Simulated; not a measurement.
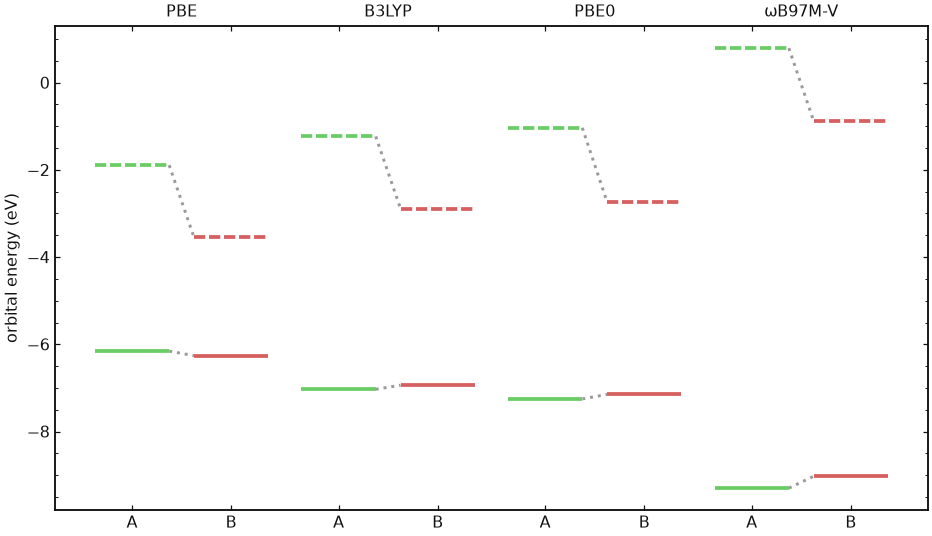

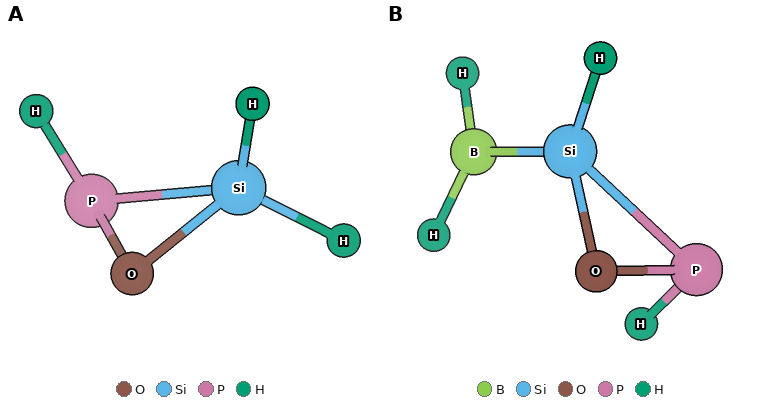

One change: A, SiPH₃O (SMILES O1[SiH2]P1), becomes B, BSiPH₄O (SMILES B[Si@H]1OP1). H on Si is replaced by BH₂. HOMO (solid) and LUMO (dashed) computed in def2-TZVPP at PBE0-D4/def2-TZVP geometries, both minima by their frequencies, gas phase. Empty levels above zero depend strongly on the basis.

What does the change do to HOMO and LUMO?

Answer. PBE: the HOMO falls by 0.10 eV, the LUMO falls by 1.65 eV, and the separation goes from 4.26 to 2.71 eV. B3LYP: the HOMO rises by 0.09 eV, the LUMO falls by 1.66 eV, and the separation goes from 5.80 to 4.05 eV. PBE0: the HOMO rises by 0.10 eV, the LUMO falls by 1.70 eV, and the separation goes from 6.22 to 4.41 eV. ωB97M-V: the HOMO rises by 0.27 eV, the LUMO falls by 1.67 eV, and the separation goes from 10.09 to 8.15 eV.

Do the functionals agree on the effect?

Answer. Not on every direction; the HOMO shift lies between −0.10 and 0.27 eV and the LUMO shift between −1.70 and −1.65 eV, while the separations themselves differ by up to 5.8 eV between functionals.
